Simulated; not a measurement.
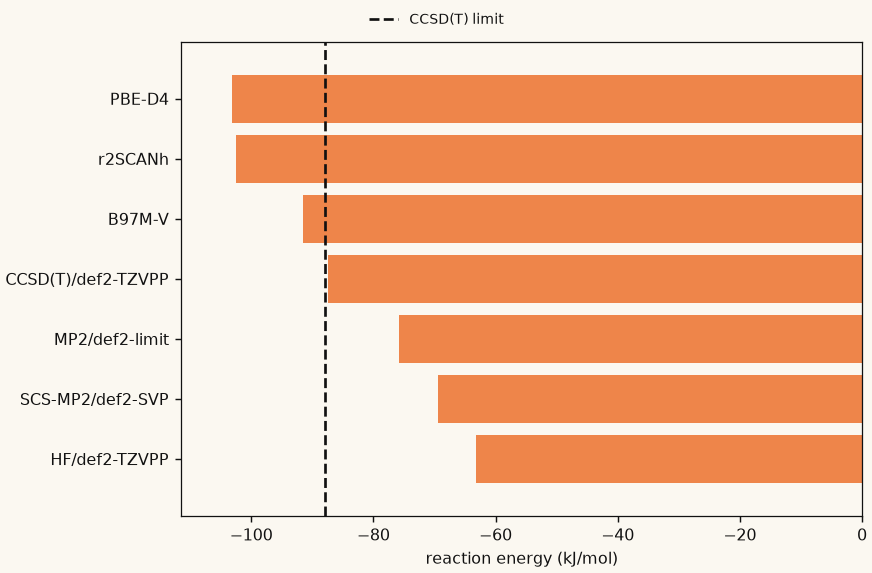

Electronic reaction energy of GeH₂Cl₂ ([Cl][GeH2][Cl]) + H ([H]) [doublet] → GeHCl₂ ([Cl][GeH][Cl]) [doublet] + H₂ ([H][H]) (SMILES in brackets) at several levels (functionals in def2-TZVPP unless a basis is named), isolated molecules at PBE0-D4 triple-zeta geometries, minima by their frequencies, no zero-point or thermal terms. The line is frozen-core CCSD(T) at the basis limit (MP2 extrapolated from triple and quadruple zeta, plus CCSD(T) less MP2 in a smaller set). No dispersion term is added to r2SCANh. The distance of CCSD(T)/def2-TZVPP and SCS-MP2/def2-SVP to the limit includes basis error.

Q: Which level comes closest to the line (CCSD(T) limit), and which misses most?

A: Closest CCSD(T)/def2-TZVPP (−87.5 kJ/mol), against −88.0 kJ/mol; farthest HF/def2-TZVPP (−63.2 kJ/mol).

Q: Give the values.

A:
```csv
level,kJ/mol,less CCSD(T) limit
PBE-D4,−103.2,−15.2
r2SCANh,−102.5,−14.5
B97M-V,−91.5,−3.5
CCSD(T)/def2-TZVPP,−87.5,0.5
MP2/def2-limit,−75.8,12.2
SCS-MP2/def2-SVP,−69.4,18.6
HF/def2-TZVPP,−63.2,24.8
CCSD(T) limit,−88.0,0.0
```

Known limits of this run: no scalar relativity up to krypton; outer-core shells are correlated without core-valence functions, which makes the correlated values less sure.
